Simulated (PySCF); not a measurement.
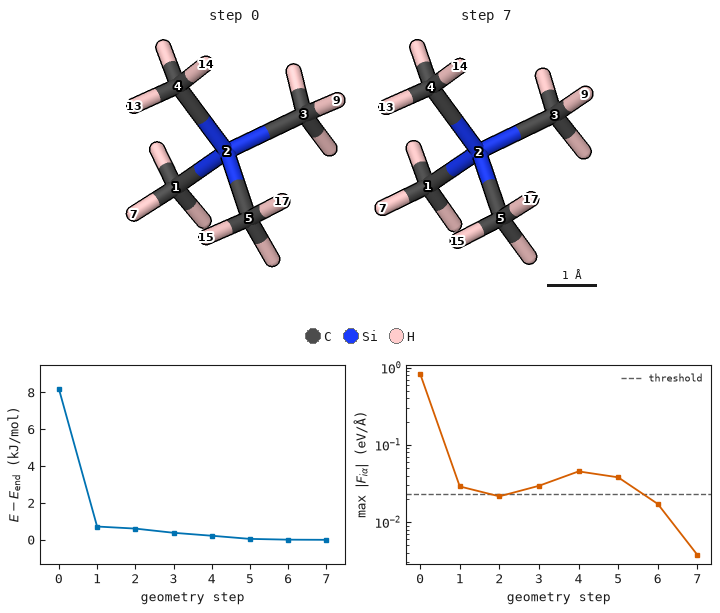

First and last geometry of a relaxation of C4H12Si, with the history of the run. A stick model, seen at a tilt.

The start comes from GFN2-xTB.

These are results of PBE0-D3(BJ)/def2-SVP geometry optimisation, gas phase (PySCF 2.14.0, density-fitted response routines), not measurements. 

Q: Did the run converge, and what did it change?

A: It converged. The largest move after the best rigid fit is that of an H atom, 0.16 Å. By element the largest moves are H 0.16 Å, C 0.04 Å. Si stays in place. Among the contacts that change: C–Si 1.909 → 1.884 Å, C–H 1.086 → 1.102 Å. After 7 geometry steps the energy has fallen by 8.20 kJ/mol. The largest force component goes from 0.83 to 0.0038 eV/Å. The forces were under the threshold at step 2 (counted from 0), but the run went on from there.

```tsv
step	E − E(0), kJ/mol	largest force component, eV/Å
0	0.00	0.8342
1	-7.47	0.0290
2	-7.59	0.0215
3	-7.81	0.0295
4	-7.97	0.0454
5	-8.15	0.0380
6	-8.19	0.0172
7	-8.20	0.0038
```

The PBE0-D3(BJ)/def2-SVP geometry optimisation behind this (17 atoms in its input) took 73 s on one thread (processor not recorded).
